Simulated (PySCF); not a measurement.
# C$_{4}$H$_{9}$PSi$_{2}$ (SMILES C#CC1(C)[SiH2]P[SiH2]1): what the fields show

```xyz
16

C    -1.2512    2.4588    0.1874
C    -0.8453    1.3361    0.0744
C    -0.3395   -0.0010   -0.0611
C    -1.4777   -0.9545   -0.4281
Si    1.1559   -0.1006   -1.3034
P     2.4982   -1.0054    0.2771
Si    0.6502   -0.5829    1.5115
H    -1.6184    3.4366    0.2846
H    -2.2454   -0.9497    0.3447
H    -1.1037   -1.9714   -0.5350
H    -1.9390   -0.6559   -1.3686
H     0.9061   -1.0414   -2.3961
H     1.5639    1.2103   -1.8050
H     3.1488    0.1701    0.5967
H     0.1017   -1.8092    2.0923
H     0.7878    0.4690    2.5173
```

Geometry: GFN2-xTB.

These are results of B3LYP/def2-SVPD, SCF density, gas phase (PySCF 2.14.0), not measurements.

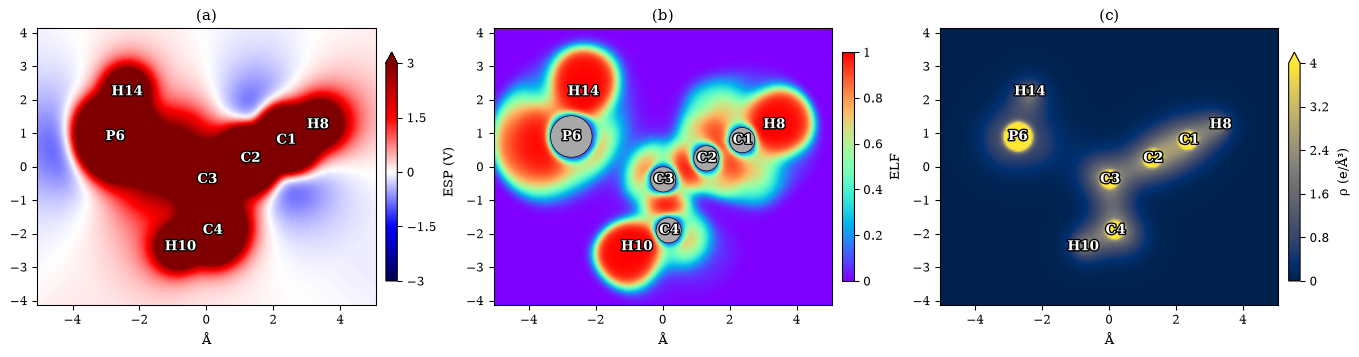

Figure 1. (a) molecular electrostatic potential; (b) ELF; (c) total electron density on the plane of atoms C3, C4 and H10. Grey discs cover the atomic cores in the ELF map.

What do the fields say about this system?

Answer.
- Atoms in the plane: C, P and H.
- C–C (1.20 Å): the density is about 2.7 e/Å³ at the midpoint; the ELF peaks at about 0.85 between the atoms: a multiple bond.
- C–H (1.05 Å): ρ at the midpoint is about 2.1 e/Å³; the ELF climbs to about 1 towards the hydrogen, as it does in any bond to H; a covalent bond by its length.
- P–H (1.38 Å): the density is about 1.1 e/Å³ at the midpoint; the ELF climbs to about 1 towards the hydrogen.
- The ELF also peaks beside P6, away from the bonds: lone-pair regions.
- In this plane, outside the dense part of the molecule, the potential is most negative (−0.8 V) near P6.

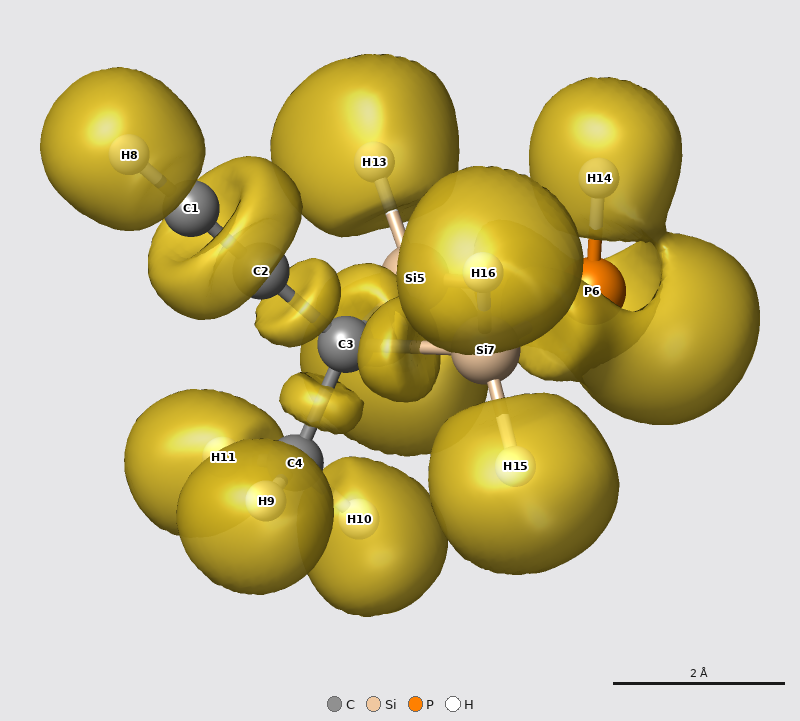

Figure 2. Isosurface of the ELF at 0.75 (yellow), seen at a tilt. Only the valence region is drawn (cores and ρ < 0.01 e/Å³ removed).

What do the ELF domains correspond to?

Answer. At this value the surface marks out three regions between bonded C–C atoms (shared pairs), eight regions around hydrogen nuclei, one region on C in which the atom's valence shell and bonds are merged and one joined region spread over several atoms (H, P), in which their bonds and any lone pairs are merged.


 C–Si (1.95 Å): the ELF peaks at about 0.95 between the atoms (a shared electron pair).

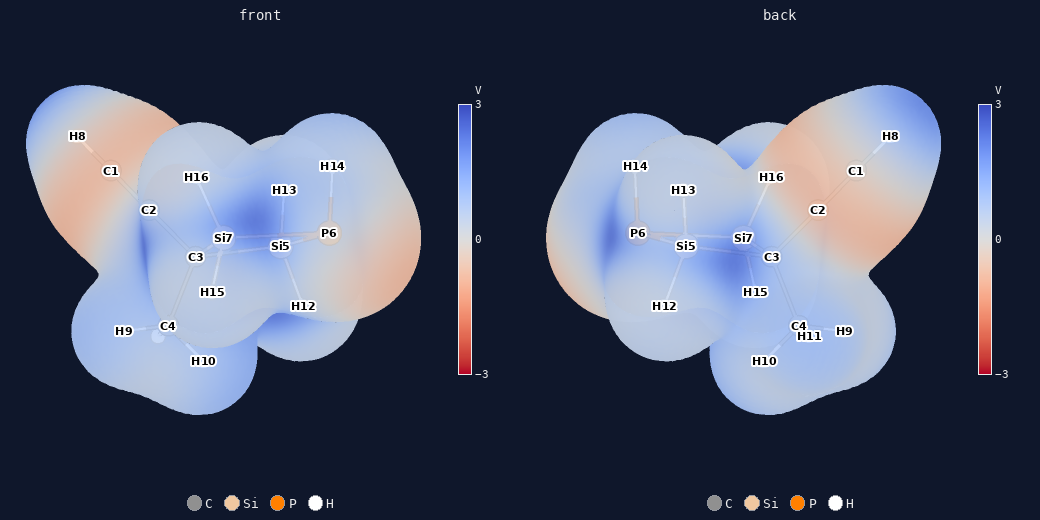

Figure 3. The electrostatic potential painted on the density surface at 0.004 e/bohr³, seen from the front and from behind; red is negative and blue positive.

Where is the surface potential most negative and most positive?

Answer. The most negative region (about −0.8 V) lies over C1, C2 and P6, the most positive (about +2.3 V) over Si5 and Si7.

The TDDFT B3LYP/def2-SVPD run behind this (16 atoms in its input) took 50 s on one thread of Arm Neoverse V2, with a peak memory of 0.84 GiB. The host was shared with other jobs, which can slow a run.
